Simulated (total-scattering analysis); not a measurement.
# Simulated diffraction from liquid Si

The sample is liquid Si at 1800 K, 800 atoms in a periodic box. The method: classical molecular dynamics, Stillinger-Weber potential (Stillinger and Weber, Phys. Rev. B 31, 5262 (1985)). The density is 2.40 g/cm³, the mean pressure −1.7 GPa at fixed volume. All curves are averages over 8.4 ps. How it was made: 800 atoms placed at random at 2.4 g/cm³, melted at 2600 K for 8 ps, cooled at 50 K/ps.

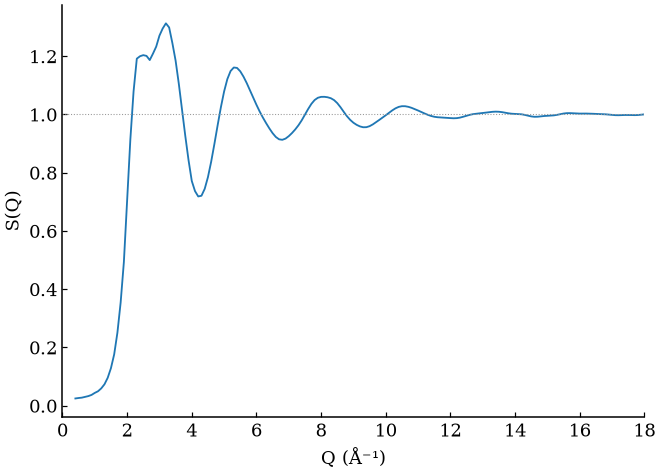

S(Q) has its highest peak at Q = 3.23 Å⁻¹, where it reaches about 1.3. With a single element every pair has the same weight, so X-rays and neutrons give the same S(Q). The nearest neighbours lie 2.49 Å apart. Another peak follows at 5.3 Å⁻¹. Beyond 6 Å⁻¹ the maxima of the curve follow one another every 2.67 Å⁻¹ or so. Such a ripple comes from one sharp distance of about 2π/2.67 = 2.4 Å: the nearest Si–Si pairs, 2.49 Å apart.

Cost of the run (LAMMPS, dynamics of 91724 steps in all, Si, 800 atoms): 3.8 min of wall time on 1 thread of Arm Neoverse V1, shared host.
